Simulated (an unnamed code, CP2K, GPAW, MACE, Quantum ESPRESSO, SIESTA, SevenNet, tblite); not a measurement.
# Random packing of Ge3N4 (70 atoms) in CP2K

Aim: run random packing of Ge3N4 (70 atoms) in CP2K and see how near its forces come to a plane-wave reference.

Method: the method is named at each step, in CP2K 2026.2.

### 1. The starting structure

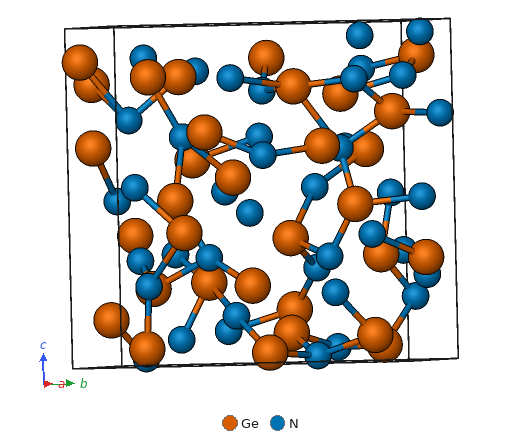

The cell as given, slightly off an axis (germanium orange, nitrogen blue). Bonds to atoms that aren't drawn are left out. Some periodic images of atoms are drawn too.

The cell holds 70 atoms: 30 Ge and 40 N. Its edges and angles: a = 9.946 Å, b = 9.946 Å, c = 9.946 Å, α = 90.0°, β = 90.0°, γ = 90.0°. 70 atoms (30 Ge, 40 N) packed at random in a cube at 4.62 g/cm³ and pushed apart as soft spheres, cations and anions kept from their own kind; a start for melting by ab initio MD, not an equilibrated structure. Then every atom was moved at random, 0.02 Å r.m.s. a Cartesian component.

The yardstick, on the same geometry:

* method: Kohn-Sham DFT, PBE, PAW, plane waves (unnamed code); cutoff 420 eV, Γ point, fermi-dirac smearing of 0.05 eV; PAW set soft_2
* r.m.s. force component: 1.148 eV/Å
* longest force: 3.763 eV/Å
* pressure: -5.514 GPa
* SCF cycles: 13
* time: 11 s on 4 threads of Intel Xeon Platinum 8375C at 2.90GHz (Ice Lake), shared host
* CPU time: 36 s

### 2. PBE, DZVP-MOLOPT-SR, 600/50 Ry, diagonalisation

Method: Kohn-Sham DFT, PBE, GTH-PBE pseudopotentials, Gaussian and plane waves, DZVP-MOLOPT-SR-GTH, diagonalisation.

input.inp

```
&GLOBAL
  PROJECT cell
  RUN_TYPE ENERGY_FORCE
  PRINT_LEVEL LOW
&END GLOBAL
&FORCE_EVAL
  METHOD QS
  STRESS_TENSOR ANALYTICAL
  &DFT
    BASIS_SET_FILE_NAME BASIS_MOLOPT
    POTENTIAL_FILE_NAME GTH_POTENTIALS
    &MGRID
      CUTOFF 600
      REL_CUTOFF 50
      NGRIDS 5
    &END MGRID
    &QS
      EPS_DEFAULT 1.0E-12
    &END QS
    &SCF
      SCF_GUESS ATOMIC
      EPS_SCF 5.0E-06
      MAX_SCF 200
      ADDED_MOS 14
      &DIAGONALIZATION
        ALGORITHM STANDARD
      &END DIAGONALIZATION
      &SMEAR ON
        METHOD FERMI_DIRAC
        ELECTRONIC_TEMPERATURE [K] 580
      &END SMEAR
      &MIXING
        METHOD BROYDEN_MIXING
        ALPHA 0.3
        NBROYDEN 12
      &END MIXING
      &PRINT
        &RESTART OFF
        &END RESTART
      &END PRINT
    &END SCF
    &XC
      &XC_FUNCTIONAL PBE
      &END XC_FUNCTIONAL
    &END XC
    &PRINT
      &MULLIKEN ON
      &END MULLIKEN
      &HIRSHFELD ON
        SHAPE_FUNCTION DENSITY
      &END HIRSHFELD
      &MO ON
        EIGENVALUES T
        OCCUPATION_NUMBERS T
        MO_INDEX_RANGE 149 172
        &EACH
          QS_SCF 0
        &END EACH
        ADD_LAST NUMERIC
      &END MO
    &END PRINT
  &END DFT
  &SUBSYS
    &CELL
      A 9.94600 0.00000 0.00000
      B 0.00000 9.94600 0.00000
      C 0.00000 0.00000 9.94600
    &END CELL
    &COORD
      SCALED
      Ge 0.42489 0.01424 0.64456
      Ge 0.24427 0.56144 0.90004
      Ge 0.43979 0.86039 0.31437
      Ge 0.28480 0.29312 0.84952
      Ge 0.01692 0.07388 0.83372
      Ge 0.84133 0.09992 0.04880
      Ge 0.74864 0.20700 0.48297
      Ge 0.92639 0.40541 0.22805
      Ge 0.68894 0.75082 0.46255
      Ge 0.18097 0.34450 0.60456
      Ge 0.63138 0.58321 0.81266
      Ge 0.85893 0.63089 0.63518
      Ge 0.87403 0.93005 0.30083
      Ge 0.12853 0.64560 0.15968
      Ge 0.91534 0.27409 0.68154
      Ge 0.76230 0.47639 0.03097
      Ge 0.64800 0.15116 0.22631
      Ge 0.57556 0.40555 0.54868
      Ge 0.15644 0.09593 0.13949
      Ge 0.75836 0.79073 0.07560
      Ge 0.39364 0.75727 0.78941
      Ge 0.66369 0.14704 0.84873
      Ge 0.64219 0.87349 0.73315
      Ge 0.44929 0.58794 0.08914
      Ge 0.38004 0.35637 0.24272
      Ge 0.20083 0.85727 0.62591
      Ge 0.27063 0.00351 0.89887
      Ge 0.00269 0.19479 0.38674
      Ge 0.45471 0.59048 0.36768
      Ge 0.49302 0.85649 0.04788
      N 0.36100 0.97114 0.18962
      N 0.87031 0.10542 0.23255
      N 0.73305 0.74881 0.83091
      N 0.26791 0.69412 0.27998
      N 0.93805 0.73876 0.95647
      N 0.25878 0.10648 0.48780
      N 0.15230 0.85603 0.86259
      N 0.14921 0.96981 0.32675
      N 0.82064 0.98974 0.72446
      N 0.39046 0.40784 0.50907
      N 0.22790 0.28018 0.32828
      N 0.48813 0.16051 0.90588
      N 0.95470 0.05775 0.52347
      N 0.58581 0.40464 0.14234
      N 0.62952 0.25075 0.67086
      N 0.01516 0.82177 0.63580
      N 0.40626 0.52249 0.80320
      N 0.74066 0.38014 0.84082
      N 0.82516 0.66560 0.20315
      N 0.61953 0.63925 0.01989
      N 0.35600 0.27397 0.07665
      N 0.43304 0.93796 0.83958
      N 0.72466 0.94411 0.48084
      N 0.24004 0.14897 0.72535
      N 0.31543 0.74361 0.04535
      N 0.77230 0.94238 0.96491
[... 10 atom lines left out ...]
      N 0.76738 0.30153 0.31353
      N 0.15261 0.54799 0.67004
      N 0.03434 0.21511 0.02536
      N 0.64156 0.96651 0.25171
    &END COORD
    &KIND Ge
      BASIS_SET DZVP-MOLOPT-SR-GTH-q4
      POTENTIAL GTH-PBE-q4
    &END KIND
    &KIND N
      BASIS_SET DZVP-MOLOPT-SR-GTH-q5
      POTENTIAL GTH-PBE-q5
    &END KIND
  &END SUBSYS
  &PRINT
    &FORCES ON
    &END FORCES
    &STRESS_TENSOR ON
    &END STRESS_TENSOR
  &END PRINT
&END FORCE_EVAL
```

Launch:

```console
$ OMP_NUM_THREADS=1 mpirun -np 4 cp2k.psmp -i input.inp > output.txt
```

Numbers of over 12 decimals in the logs are rounded to 6 here.

The log of the run:

```text
CP2K| version string:                                       CP2K version 2026.2
 CP2K| Input file name                                                 input.inp
 GLOBAL| Basis set file name                                        BASIS_MOLOPT
 GLOBAL| Potential file name                                      GTH_POTENTIALS
 GLOBAL| Run type                                                   ENERGY_FORCE
 GLOBAL| Total number of message passing processes                             4
 GLOBAL| Number of threads for this process                                    1
 TOTAL NUMBERS AND MAXIMUM NUMBERS
  Total number of            - Atomic kinds:                                   2
                             - Atoms:                                         70
                             - Shell sets:                                    70
                             - Shells:                                       350
                             - Primitive Cartesian functions:                320
                             - Cartesian basis functions:                    980
                             - Spherical basis functions:                    910
  Maximum angular momentum of- Orbital basis functions:                        2
                             - Local part of the GTH pseudopotential:          2
                             - Non-local part of the GTH pseudopotential:      4
 SCF PARAMETERS         Density guess:                                    ATOMIC
                        max_scf:                                             200
                        eps_scf:                                        5.00E-06
                        added MOs                                        14    0
                        Mixing method:                            BROYDEN_MIXING
                                                charge density mixing in g-space
                        Smear method:                                FERMI_DIRAC
                        Electronic temperature [K]:                        580.0
                        Electronic temperature [a.u.]:                  1.84E-03
                        Accuracy threshold:                             1.00E-10
 Extrapolation method: initial_guess
 Number of electrons:                                                        320
 Number of occupied orbitals:                                                160
 Number of molecular orbitals:                                               174
 Number of orbital functions:                                                910
 Number of independent orbital functions:                                    910
 SCF WAVEFUNCTION OPTIMIZATION
  Step     Update method      Convergence         Total energy    Change
 *** the last MO => Add more MOs for proper smearing.                   ***
     1 NoMix/Diag. 0.30E+00     0.99835495      -513.3564677998 -5.13E+02
 *** the last MO => Add more MOs for proper smearing.                   ***
     2 Broy./Diag. 0.30E+00     1.18239817      -480.4867564698  3.29E+01
 *** the last MO => Add more MOs for proper smearing.                   ***
     3 Broy./Diag. 0.30E+00     1.45524062      -517.5037914333 -3.70E+01
[...]
4 Broy./Diag. 0.30E+00     0.87413244      -515.7015173465  1.80E+00
[...]
*** the last MO => Add more MOs for proper smearing.                   ***
    33 Broy./Diag. 0.30E+00     0.00000679      -511.3443108854 -8.43E-06
 *** the last MO => Add more MOs for proper smearing.                   ***
    34 Broy./Diag. 0.30E+00     0.00000337      -511.3443175151 -6.63E-06
  *** SCF run converged in    34 steps ***
  Electronic density on regular grids:       -320.0000000000        0.0000000000
  Core density on regular grids:              319.9999999995       -0.0000000005
  Total charge density on r-space grids:       -0.0000000005
  Total charge density g-space grids:          -0.0000000005
  Overlap energy of the core charge distribution:               1.21585e-06
  Self energy of the core charge distribution:              -1244.775680
  Core Hamiltonian energy:                                    335.954419
  Hartree energy:                                             528.638874
  Exchange-correlation energy:                               -131.148527
  Electronic entropic energy:                                  -0.013406
  Fermi energy:                                                 0.163863
  Total energy:                                              -511.344318
  Total energy (extrapolated to T->0):                       -511.337615
 MO| EIGENVALUES AND OCCUPATION NUMBERS
 MO|
 MO|  Index      Eigenvalue [a.u.]        Eigenvalue [eV]             Occupation
 MO|    149               0.144685               3.937071               1.999942
 MO|    150               0.146422               3.984339               1.999850
 MO|    151               0.148516               4.041320               1.999530
[...]
MO|    171               0.181858               4.948608               0.000111
 MO|    172               0.183090               4.982127               0.000057
 MO| Sum:                                                             320.000000
 MO| E(Fermi):            0.163863 a.u.          4.458929 eV
 !-----------------------------------------------------------------------------!
                     Mulliken Population Analysis
 #  Atom  Element  Kind  Atomic population                           Net charge
       1     Ge       1          3.388240                              0.611760
       2     Ge       1          3.500215                              0.499785
       3     Ge       1          3.240048                              0.759952
[...]
69     N        2          5.455055                             -0.455055
      70     N        2          5.520268                             -0.520268
 # Total charge                            320.000000                 -0.000000
 !-----------------------------------------------------------------------------!
 !-----------------------------------------------------------------------------!
                           Hirshfeld Charges
  #Atom  Element  Kind  Ref Charge     Population                    Net charge
      1       Ge     1       4.000          3.724                         0.276
      2       Ge     1       4.000          3.781                         0.219
      3       Ge     1       4.000          3.682                         0.318
[...]
69       N      2       5.000          5.209                        -0.209
     70       N      2       5.000          5.223                        -0.223
  Total Charge                                                           -0.000
 !-----------------------------------------------------------------------------!
 ENERGY| Total FORCE_EVAL ( QS ) energy [hartree]           -511.344317
 FORCES| Atomic forces [hartree/bohr]
 FORCES|   Atom     x               y               z               |f|
 FORCES|      1 -9.80078288E-03  4.48124777E-02 -4.35080690E-02   6.32231411E-02
 FORCES|      2 -3.85163967E-02 -1.41983433E-02 -1.27576218E-02   4.29867733E-02
 FORCES|      3 -1.64754808E-03  1.59317801E-02  1.93700971E-02   2.51343728E-02
[...]
FORCES|     69 -2.43552517E-02 -1.85664844E-02 -2.36213139E-02   3.86763377E-02
 FORCES|     70  1.66660872E-02 -5.75301639E-02  6.74006193E-03   6.02735983E-02
 FORCES| Sum    -1.52667292E-04 -3.89431640E-04  2.72740726E-05
 FORCES| Total atomic force                                       4.19175595E-04
 STRESS| Analytical stress tensor [bar]
 STRESS|                        x                   y                   z
 STRESS|      x       -4.99927253732E+04  -9.27865025228E+03   5.29457118836E+03
 STRESS|      y       -9.27865025228E+03  -4.19258723586E+04  -6.24782129082E+03
 STRESS|      z        5.29457118836E+03  -6.24782129082E+03  -2.55819436875E+04
 STRESS| 1/3 Trace                                            -3.91668471398E+04
```

Banners, paths, timers and routine set-up lines are dropped from the logs unmarked, and long logs keep their key lines alone; longer cuts are marked.

Against the reference:

```
r.m.s. force component                  : 1.167 eV/Å
r.m.s. difference of force components   : 76.45 meV/Å
longest difference of force vectors     : 250.5 meV/Å
force difference over r.m.s. force      : 6.658 %
slope of forces against the reference's : 1.015
correlation of force components         : 0.998
pressure                                : -3.917 GPa
pressure difference                     : 1.597 GPa
```

Length of the force difference by element (eV/Å):

```
element  atoms  mean  most
     Ge     30  0.13  0.25
      N     40  0.12  0.23
```

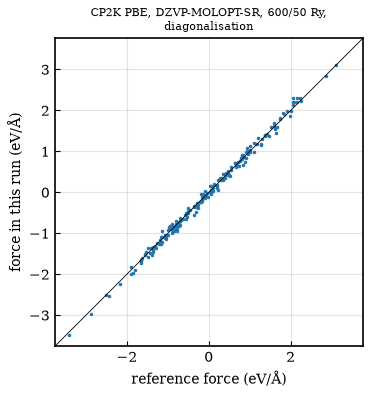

Force components against those of the reference; the line marks equality.

A closer look about Ge29, which bears the longest force: 9 atoms, nearest first, numbered in the order of the input, with positions taken from that point.

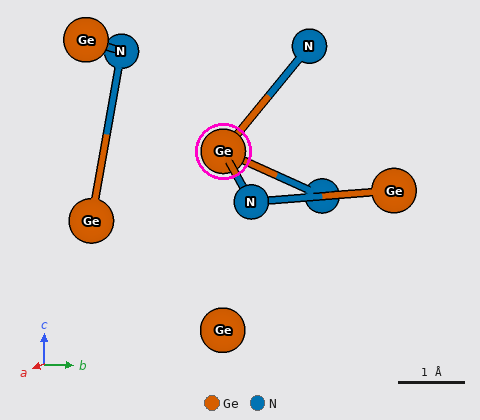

The atoms of the table, within 2.8 Å (arrows a, b, c point along x, y, z); some may hide others; the central atom is ringed.

```
atom      x      y      z  distance (Å)  Hirshfeld charge (e)     Fx     Fy  Fz (eV/Å)
Ge29   0.00   0.00   0.00          0.00                  0.25  -3.48  -0.83       1.41
 N59   1.56   0.91  -0.57          1.89                 -0.24  -0.85   0.12      -0.38
 N62  -1.42   0.96   1.49          2.27                 -0.10  -0.32   1.17      -0.03
 N34  -1.86   1.03  -0.87          2.30                 -0.20   2.20  -0.07       1.69
 N40  -0.64  -1.82   1.41          2.38                 -0.24   0.67   0.03      -0.68
 Ge3  -0.15   2.68  -0.53          2.74                  0.32  -0.08   0.82       1.00
Ge25  -0.74  -2.33  -1.24          2.74                  0.27   0.71  -1.65       0.20
Ge24  -0.05  -0.03  -2.77          2.77                  0.24   0.41  -1.57       0.18
Ge18   1.20  -1.84   1.80          2.84                  0.23  -1.10  -0.63       1.02
```

Forces lie 6.7 % from the reference's.

### 3. PBE, SZV-MOLOPT-SR, 600/50 Ry, diagonalisation

Method: Kohn-Sham DFT, PBE, GTH-PBE pseudopotentials, Gaussian and plane waves, SZV-MOLOPT-SR-GTH, diagonalisation.

input.inp: that of step 2 with these lines changed.

```diff
@@ -69,7 +69,30 @@
     &COORD
-      SCALED
-[... 70 atom lines left out: the same atoms as in the first run ...]
+      Ge 4.22596 0.14163 6.41079
+      Ge 2.42951 5.58408 8.95180
+      Ge 4.37415 8.55744 3.12672
+      Ge 2.83262 2.91537 8.44933
+      Ge 0.16829 0.73481 8.29218
+      Ge 8.36787 0.99380 0.48536
+      Ge 7.44597 2.05882 4.80362
+      Ge 9.21387 4.03221 2.26819
+      Ge 6.85220 7.46766 4.60052
+      Ge 1.79993 3.42640 6.01295
+      Ge 6.27971 5.80061 8.08272
+      Ge 8.54292 6.27483 6.31750
+      Ge 8.69310 9.25028 2.99206
+      Ge 1.27836 6.42114 1.58818
+      Ge 9.10397 2.72610 6.77860
+      Ge 7.58184 4.73817 0.30803
+      Ge 6.44501 1.50344 2.25088
+      Ge 5.72452 4.03360 5.45717
+      Ge 1.55595 0.95412 1.38737
+      Ge 7.54265 7.86460 0.75192
+[... 46 atom lines left out ...]
+      N 7.63236 2.99902 3.11837
+      N 1.51786 5.45031 6.66422
+      N 0.34155 2.13948 0.25223
+      N 6.38096 9.61291 2.50351
     &END COORD
     &KIND Ge
-      BASIS_SET DZVP-MOLOPT-SR-GTH-q4
+      BASIS_SET SZV-MOLOPT-SR-GTH-q4
       POTENTIAL GTH-PBE-q4
@@ -77,3 +100,3 @@
     &KIND N
-      BASIS_SET DZVP-MOLOPT-SR-GTH-q5
+      BASIS_SET SZV-MOLOPT-SR-GTH-q5
       POTENTIAL GTH-PBE-q5
```

Launch:

```console
$ OMP_NUM_THREADS=2 cp2k.psmp -i input.inp > output.txt
```

The log of the run:

```text
CP2K| version string:                                       CP2K version 2026.2
 CP2K| Input file name                                                 input.inp
 GLOBAL| Basis set file name                                        BASIS_MOLOPT
 GLOBAL| Potential file name                                      GTH_POTENTIALS
 GLOBAL| Run type                                                   ENERGY_FORCE
 GLOBAL| Total number of message passing processes                             1
 GLOBAL| Number of threads for this process                                    2
[... lines left out ...]
                        Smear method:                                FERMI_DIRAC
[... lines left out ...]
 Number of electrons:                                                        320
[... lines left out ...]
  Step     Update method    Convergence         Total energy    Change
[... lines left out ...]
  *** SCF run converged in    41 steps ***
[... lines left out ...]
  Fermi energy:                                                 0.223316
  Total energy:                                              -507.942665
  Total energy (extrapolated to T->0):                       -507.935808
[... lines left out ...]
 MO| E(Fermi):            0.223316 a.u.          6.076735 eV
[... lines left out ...]
     70       N      2       5.000          5.219                        -0.219
  Total Charge                                                           -0.000
 !-----------------------------------------------------------------------------!
 ENERGY| Total FORCE_EVAL ( QS ) energy [hartree]           -507.942654
 FORCES| Atomic forces [hartree/bohr]
 FORCES|   Atom     x               y               z               |f|
 FORCES|      1 -6.48313505E-03  5.07104991E-02 -5.50973066E-02   7.51618184E-02
 FORCES|      2 -4.88533477E-02 -1.53127623E-02 -5.88192114E-03   5.15337488E-02
 FORCES|      3  1.00493515E-02  2.60675712E-03  2.37266777E-02   2.58986464E-02
[...]
FORCES|     69 -3.60885051E-02 -7.12057535E-03 -3.74444344E-02   5.24896986E-02
 FORCES|     70  1.93741984E-02 -7.27748752E-02  1.75079558E-02   7.73179833E-02
 FORCES| Sum    -3.58779109E-05 -3.41244402E-04  2.36284113E-04
 FORCES| Total atomic force                                       4.16611508E-04
 STRESS| Analytical stress tensor [bar]
 STRESS|                        x                   y                   z
 STRESS|      x        1.64736305120E+04  -8.36177207010E+03   2.74590958280E+02
 STRESS|      y       -8.36177207010E+03   4.29499977062E+04  -1.12805497423E+04
 STRESS|      z        2.74590958280E+02  -1.12805497423E+04   4.46914393732E+04
 STRESS| 1/3 Trace                                             3.47050225305E+04
```

Numbers from this run, and their distance from the reference:

| Quantity | Value |
| --- | --- |
| r.m.s. force component | 1.428 eV/Å |
| r.m.s. difference of force components | 564.5 meV/Å |
| longest difference of force vectors | 1841 meV/Å |
| force difference over r.m.s. force | 49.16 % |
| slope of forces against the reference's | 1.153 |
| correlation of force components | 0.9268 |
| pressure | 3.47 GPa |
| pressure difference | 8.984 GPa |

This is a coarse setting, run to see what it loses.

Against the first run (6.7 %), the force difference from the reference is 49 %, with 280 basis functions against 910: the smaller basis costs accuracy.

(Continued in part 2 of 2.)

[Also dropped from logs without a mark: logging warnings of Python, and SIESTA's first energy breakdown and zero terms.]

[Logs are printed without paths, hosts, clocks, repeated set-up lines and the standing remarks that a program may print on its own settings, such as how far it seeks lower states.]

[Hosts, paths, dates, database ids (printed as entryN), source tags and the programs' standing remarks are cut or masked in the printed files.]

[This study's Quantum ESPRESSO runs used version 7.5.]
